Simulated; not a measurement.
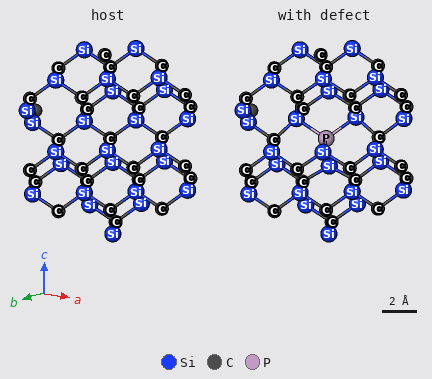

Left: perfect SiC. Right: the same region with one point defect, after relaxing the atoms in a supercell of 64 sites. A ball-and-stick model of the atoms within 6.0 Å of one point, in a slice 5.0 Å thick across the line of sight, seen from a free direction.

Computed with DFT, PBEsol, PAW, plane waves. (plane-wave cutoff 420 eV; k-point mesh 1 × 1 × 1; mesh shifted by (0.25, 0.25, 0.25); collinear spin) Fermi-Dirac smearing of 0.01 eV. A uniform background neutralises the charged cell. The axes drawn are those of the host's conventional cell.

What kind of defect was made?

A carbon atom is replaced by phosphorus.

The charge state of the cell is −1.

How does the lattice respond?

In the host the C atom has 4 Si at 1.89 Å; the P atom ends with 4 Si at 2.17 Å. Of the host's atoms, a silicon atom moves furthest from its site, by 0.29 Å. The cell ends without a net magnetic moment.

Limits of the set-up: the cell is charged, on a uniform background, and energies carry no finite-size correction.

Timing: the run behind this (64 atoms in its input, 2 SCF iterations) took 5.9 s of wall time on one NVIDIA GB300 GPU, with 8 threads of Arm Neoverse V2. The machine was shared with other jobs. The program was a development build.
